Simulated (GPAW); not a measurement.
# Mn₃ZnC: crystal density minus free atoms

Mn₃ZnC in the cubic space group Pm3̄m, a = 3.868 Å. Plotted is the PBE density from GPAW (a 550 eV cutoff and 6 × 6 × 6 k-points) minus the superposed densities of free spherical atoms, in a plane that holds the shortest Mn–C distance. The geometry is the one relaxed with PBE. The run is spin-polarised and started ferromagnetic. Red marks more electrons than in the free atoms, blue fewer; grey discs hide the 0.65 Å about each nucleus in or near the plane.

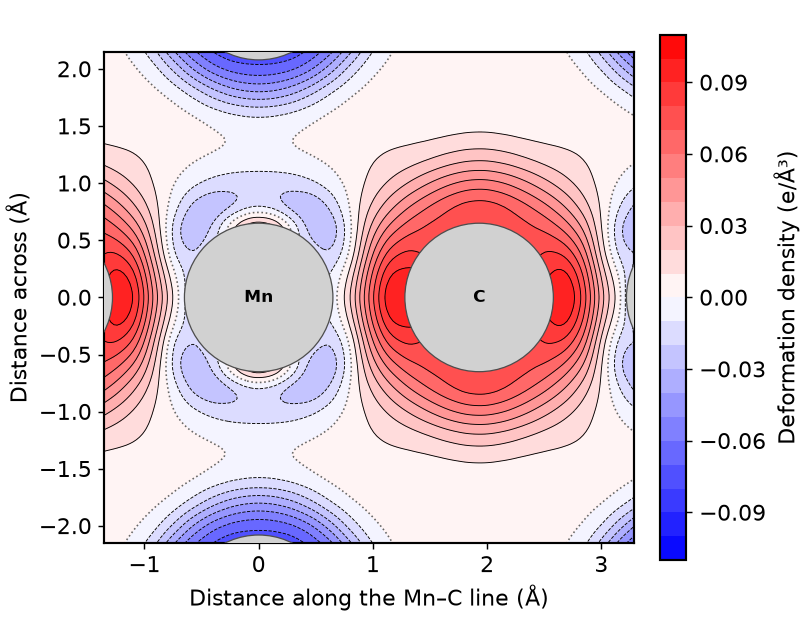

Mn and C are 1.93 Å apart. Along the line between them the deformation density peaks 0.73 Å from C, at 0.109 e/Å³; halfway it is 0.064 e/Å³. Counted over the region closer to an atom than to any other, the charges are C −0.42 e, Mn +0.05 e and Zn +0.28 e (positive where electrons were lost).

Unless a measurement is named, the values are calculated.

Cost of the run (GPAW, SCF and density, PBE, spin-polarised, Mn3ZnC, 5 atoms, k-mesh 6×6×6, cutoff 550 eV): 31 s of wall time on 4 MPI ranks of Arm Neoverse V1, shared host.
